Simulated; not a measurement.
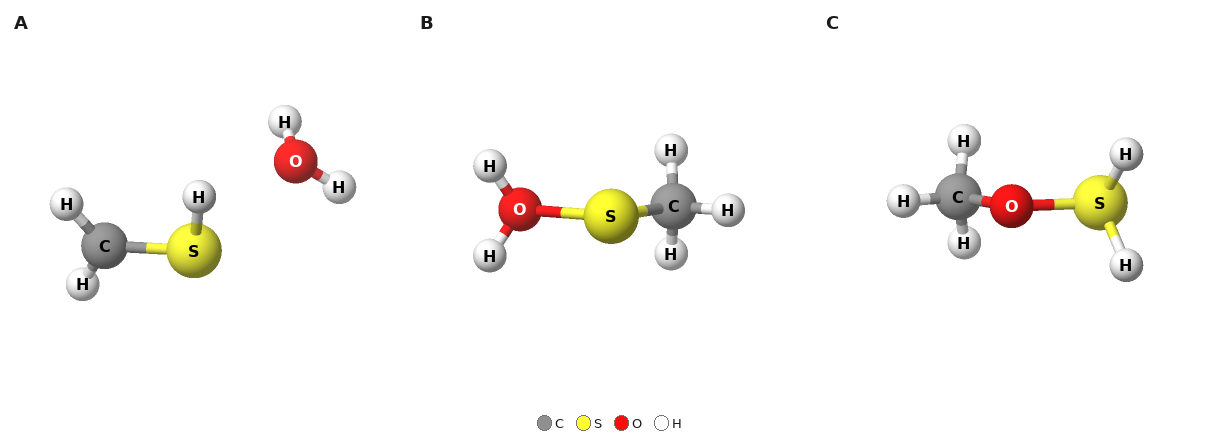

3 stationary structures of one formula. Charge +1, singlet. Geometries: PBE-D4/def2-SVP. Electronic energies: PBE-D4/def2-SVP, without zero-point energy. No frequency run is at hand to confirm each as a minimum. Each is one conformer, not always the lowest.

Which is lowest in energy, and by how much?

A is lowest (C1); B lies 7.8 kcal/mol above it (Cs), C lies 20.0 kcal/mol above it (Cs).

Run times: 3 timed runs behind this (inputs of 8 atoms) took 7 to 42 s of wall time each, on 2 threads of Arm Neoverse V1. The hosts were shared with other jobs. The program was a development build.
